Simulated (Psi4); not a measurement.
**TPSS/def2-SVP (core potential) run of BiCl3 (bismuth trichloride)**

Aim: the vertical singlet–triplet gap of BiCl3 (bismuth trichloride) at TPSS/def2-SVP (core potential), from 2 runs. Input form: a Python script.

The results are computed with Psi4 1.11.

8 further runs of the same task are left out: 8 that didn't finish.

## Step 1: The system as given

BiCl3: 4 atoms, total charge 0, spin state singlet. As SMILES, `[Cl][Bi]([Cl])[Cl]`. The coordinates come from a PBE0-D4/def2-TZVP relaxation.

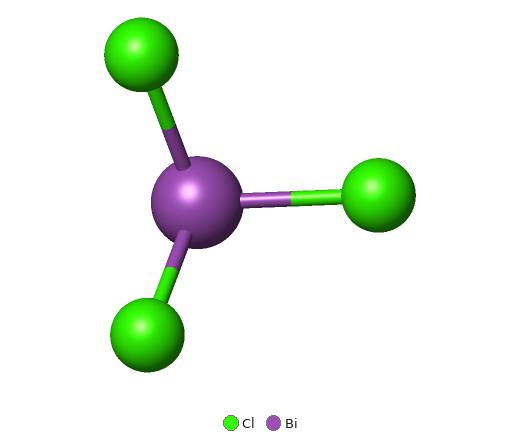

The structure, seen from a chosen angle (chlorine green, bismuth purple).

## Step 2: Energy and gradient at TPSS/def2-SVP (core potential)

The input, run.py:

```python
import psi4

psi4.set_memory('1600 MB')
psi4.set_num_threads(1)
psi4.core.set_output_file('bicl3.out', False)

mol = psi4.geometry("""
Cl     1.048500     0.476400     1.795200
Bi    -0.804600    -0.088800     0.338600
Cl     0.199100    -2.002000    -0.760200
Cl    -0.387500     1.554100    -1.393900
units angstrom
symmetry c1
""")

options = {'basis': 'def2-SVP', 'puream': True, 'e_convergence': 1e-09, 'd_convergence': 1e-08, 'scf_type': 'pk', 'dft_radial_points': 99, 'dft_spherical_points': 590}
psi4.set_options(options)

e_tot, wfn = psi4.gradient('tpss', return_wfn=True)
psi4.oeprop(wfn, 'DIPOLE', 'MULLIKEN_CHARGES', 'WIBERG_LOWDIN_INDICES')
print('gradient / Eh bohr^-1')
print(e_tot.np.round(6))
print(f'energy = {wfn.energy():.10f} Eh')
```

Launch:

```console
$ python run.py
```

bicl3.out:

```text
[...]
    !!!  WARNING: ECP capability is in beta. Please check occupations closely.  !!!
[...]
  Running in c1 symmetry.
[...]
  Nuclear repulsion =  381.458221344285221
[...]
  Multiplicity = 1
[...]
  Nalpha       = 37
  Nbeta        = 37
[...]
    Number of basis functions: 80
[...]
   @RKS iter   1: -1594.84455383354043   -1.54912e+00   5.03819e-03 DIIS/ADIIS
[...]
   @RKS iter  10: -1594.92415756564401   -3.06954e-11   8.55778e-09 DIIS
[...]
    Orbital Energies [Eh]
    ---------------------
    Doubly Occupied:
       1A   -100.964833     2A   -100.964789     3A   -100.964780
       4A     -9.238441     5A     -9.238419     6A     -9.238410
       7A     -7.023252     8A     -7.023238     9A     -7.023232
      10A     -7.015888    11A     -7.015881    12A     -7.015874
      13A     -7.015821    14A     -7.015806    15A     -7.015800
      16A     -5.892005    17A     -3.658377    18A     -3.658377
      19A     -3.655812    20A     -1.075856    21A     -1.075853
      22A     -1.070730    23A     -1.070730    24A     -1.069094
      25A     -0.780871    26A     -0.740784    27A     -0.740773
      28A     -0.577810    29A     -0.362135    30A     -0.362127
      31A     -0.334863    32A     -0.295551    33A     -0.295543
      34A     -0.282601    35A     -0.282594    36A     -0.278236
[...]
  @RKS Final Energy: -1594.92415756564401
   => Energetics <=
    Nuclear Repulsion Energy =            381.4582213442852208
    One-Electron Energy =               -3040.1742459914157735
    Two-Electron Energy =                1165.7809669232797205
    DFT Exchange-Correlation Energy =    -101.9890998417934895
    Empirical Dispersion Energy =           0.0000000000000000
    VV10 Nonlocal Energy =                  0.0000000000000000
    Total Energy =                      -1594.9241575656440091
[...]
  -Total Gradient:
     Atom            X                  Y                   Z
    ------   -----------------  -----------------  -----------------
       1       -0.011836573177    -0.003836787207    -0.010923034898
       2        0.019337462586     0.001762732819    -0.008133888744
       3       -0.005756077271     0.013660874004     0.007263760848
       4       -0.001618219811    -0.011552047289     0.011753711176
[...]
 Multipole Moments:
 ------------------------------------------------------------------------------------
     Multipole            Electronic (a.u.)      Nuclear  (a.u.)        Total (a.u.)
 ------------------------------------------------------------------------------------
 L = 1.  Multiply by 2.5417464519 to convert [e a0] to [Debye]
 Dipole X            :        -55.5732120           54.1711790           -1.4020330
 Dipole Y            :         -5.0057073            4.8795262           -0.1261812
 Dipole Z            :         23.3348910          -22.7463025            0.5885885
 Magnitude           :                                                    1.5257964
[...]
  Mulliken Charges: (a.u.)
   Center  Symbol    Alpha    Beta     Spin     Total
       1    CL     8.64897  8.64897  0.00000 -0.29794
       2    BI    11.05312 11.05312  0.00000  0.89376
       3    CL     8.64896  8.64896  0.00000 -0.29792
       4    CL     8.64895  8.64895  0.00000 -0.29790
   Total alpha = 37.00000, Total beta = 37.00000, Total charge =  0.00000
  Wiberg Bond Indices using Orthogonal Lowdin Orbitals:
[...]
```

On the terminal:

```text
gradient / Eh bohr^-1
[[-0.011837 -0.003837 -0.010923]
 [ 0.019337  0.001763 -0.008134]
 [-0.005756  0.013661  0.007264]
 [-0.001618 -0.011552  0.011754]]
energy = -1594.9241575656 Eh
```

It took 14 s on 1 thread of Intel Xeon 6975P-C (Granite Rapids), shared host; peak memory 0.71 GiB.

## Step 3: The triplet, same level

The input, bicl3.xyz:

```xyz
4
BiCl3
Cl     1.048500     0.476400     1.795200
Bi    -0.804600    -0.088800     0.338600
Cl     0.199100    -2.002000    -0.760200
Cl    -0.387500     1.554100    -1.393900
```

The input, calc.py:

```python
import psi4

psi4.set_memory(1600000000)
psi4.set_num_threads(1)
psi4.core.set_output_file('bicl3.out', False)

with open('bicl3.xyz') as f:
    atoms = ''.join(f.readlines()[2:])
mol = psi4.geometry('0 3\n' + atoms + 'symmetry c1\nno_reorient\nno_com')

options = {'basis': 'def2-SVP', 'reference': 'uks', 'puream': True, 'e_convergence': 1e-09, 'd_convergence': 1e-08, 'scf_type': 'pk', 'dft_radial_points': 99, 'dft_spherical_points': 590, 'maxiter': 100}
psi4.set_options(options)

result, w = psi4.gradient("tpss", molecule=mol, return_wfn=True)
psi4.oeprop(w, "MULLIKEN_CHARGES", "WIBERG_LOWDIN_INDICES", "DIPOLE", title="TPSS")
print('gradient / Eh bohr^-1')
print(result.np.round(6))
print(f'energy = {w.energy():.10f} Eh')
for k, v in sorted(psi4.core.scalar_variables().items()):
    print(f'{k:45s} {v:18.10f}')
```

Launch:

```console
$ python calc.py
```

bicl3.out, shortened:

```text
[...]
    !!!  WARNING: ECP capability is in beta. Please check occupations closely.  !!!
[...]
  Running in c1 symmetry.
[...]
  Nuclear repulsion =  381.458221344285221
[...]
  Multiplicity = 3
[...]
  Nalpha       = 38
  Nbeta        = 36
[...]
    Number of basis functions: 80
[...]
   @UKS iter   1: -1594.61967268185367   -1.30324e+00   5.65588e-03 DIIS/ADIIS
[...]
   @UKS iter  36: -1594.75122750779178   -1.61435e-11   7.91855e-09 DIIS
[...]
   @S^2 Observed:                2.003033770E+00
[...]
  @UKS Final Energy: -1594.75122750779178
   => Energetics <=
    Nuclear Repulsion Energy =            381.4582213442852208
    One-Electron Energy =               -3039.8636585999388444
    Two-Electron Energy =                1165.6238658399117867
    DFT Exchange-Correlation Energy =    -101.9696560920497745
    Empirical Dispersion Energy =           0.0000000000000000
    VV10 Nonlocal Energy =                  0.0000000000000000
    Total Energy =                      -1594.7512275077917820
[...]
  -Total Gradient:
     Atom            X                  Y                   Z
    ------   -----------------  -----------------  -----------------
       1       -0.028024972481    -0.013121658688    -0.047239617432
       2        0.022236316863     0.001963647985    -0.006610732295
       3       -0.004347051571     0.049514920154     0.019411865785
       4        0.010225201535    -0.038328376246     0.034414049740
[...]
 Multipole Moments:
 ------------------------------------------------------------------------------------
     Multipole            Electronic (a.u.)      Nuclear  (a.u.)        Total (a.u.)
 ------------------------------------------------------------------------------------
 L = 1.  Multiply by 2.5417464519 to convert [e a0] to [Debye]
 Dipole X            :          6.5828984           -7.3398852           -0.7569868
 Dipole Y            :          2.8755385           -2.9440043           -0.0684658
 Dipole Z            :         -2.8554220            3.1870231            0.3316011
 Magnitude           :                                                    0.8292623
[...]
  Mulliken Charges: (a.u.)
   Center  Symbol    Alpha    Beta     Spin     Total
       1    CL     8.79535  8.41086  0.38449 -0.20620
       2    BI    11.62895 10.75012  0.87883  0.62093
       3    CL     8.78882  8.41840  0.37042 -0.20722
[...]
```

On the terminal:

```text
gradient / Eh bohr^-1
[[-0.028025 -0.013122 -0.04724 ]
 [ 0.022236  0.001964 -0.006611]
 [-0.004347  0.049515  0.019412]
 [ 0.010225 -0.038328  0.034414]]
energy = -1594.7512275078 Eh
CURRENT ENERGY                                  -1594.7512275078
CURRENT REFERENCE ENERGY                        -1594.7512275078
DD SOLVATION ENERGY                                 0.0000000000
DFT FUNCTIONAL TOTAL ENERGY                     -1594.7512275078
DFT TOTAL ENERGY                                -1594.7512275078
DFT VV10 ENERGY                                     0.0000000000
DFT XC ENERGY                                    -101.9696560920
GRID ELECTRONS ALPHA                               38.0000002221
GRID ELECTRONS BETA                                36.0000003901
GRID ELECTRONS TOTAL                               74.0000006122
NUCLEAR REPULSION ENERGY                          381.4582213443
ONE-ELECTRON ENERGY                             -3039.8636585999
PCM POLARIZATION ENERGY                             0.0000000000
PE ENERGY                                           0.0000000000
SCF ITERATION ENERGY                            -1594.7512275078
SCF ITERATIONS                                     36.0000000000
SCF TOTAL ENERGY                                -1594.7512275078
TWO-ELECTRON ENERGY                              1165.6238658399
XC GRID RADIAL POINTS                              99.0000000000
XC GRID SPHERICAL POINTS                          590.0000000000
XC GRID TOTAL POINTS                           214196.0000000000
```

Wall time 47 s (1 thread of Intel Xeon 6975P-C (Granite Rapids), shared host); peak memory 0.72 GiB.

## Step 4: Results

Level: TPSS/def2-SVP (core potential).

| quantity | value |
| --- | --- |
| singlet: total energy | -1594.92416 Eh |
| singlet: dipole moment | 3.88 D |
| singlet: HOMO energy | -7.48 eV |
| singlet: LUMO energy | -2.65 eV |
| singlet: HOMO–LUMO gap | 4.83 eV |
| singlet: largest force on an atom | 1.083 eV/Å |
| triplet: total energy | -1594.75123 Eh |
| triplet: dipole moment | 2.11 D |
| triplet: HOMO energy (highest over α and β) | -2.81 eV |
| triplet: ⟨S²⟩ | 2.003 |
| triplet: largest force on an atom | 2.904 eV/Å |
| vertical energy of the triplet above the singlet | 4.706 eV |

In words: At this shape the triplet lies 4.71 eV (109 kcal/mol) above the singlet. The largest force (singlet) is 1.08 eV/Å: the shape isn't a stationary point for this species at this level. Mulliken charges (singlet) run from -0.30 on Cl1 to +0.89 on Bi2; they depend strongly on the basis.
